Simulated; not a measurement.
# Vibrational modes of AlGaN₂

AlGaN₂ (space group P3m1, No. 156). Drawn are three of the zone-centre modes. The arrows give direction and relative size of each atom's displacement. Modes computed with PBEsol by linear response (a plane-wave cutoff of 420 eV and 9 × 9 × 6 k-points), at the computed lattice constants.

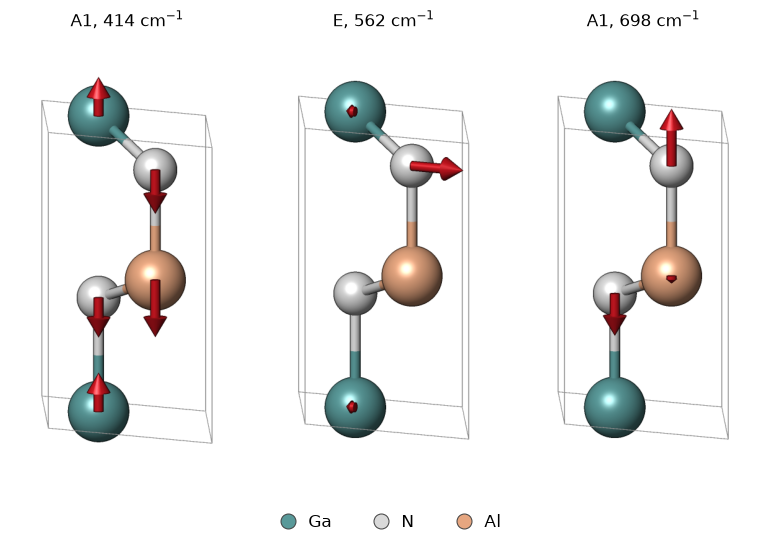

The A1 mode at 414 cm⁻¹: Ga has 43 % of the kinetic energy. It absorbs infrared light. The E mode at 562 cm⁻¹ is twofold, so the motion can also point elsewhere; in it N has 86 % of the kinetic energy. It absorbs infrared light. The A1 mode at 698 cm⁻¹: N has 98 % of the kinetic energy. It absorbs infrared light. For polar vibrations these are the transverse frequencies; the longitudinal partner, which the crystal's own electric field lifts, lies higher.

This is a hypothetical crystal: its structure was drawn up for calculations, not measured.

Run time: 38 s on 8 threads of Arm Neoverse V1, shared host (DFPT phonons, PBEsol, AlGaN2, 4 atoms, k-mesh 9×9×6, cutoff 420 eV).
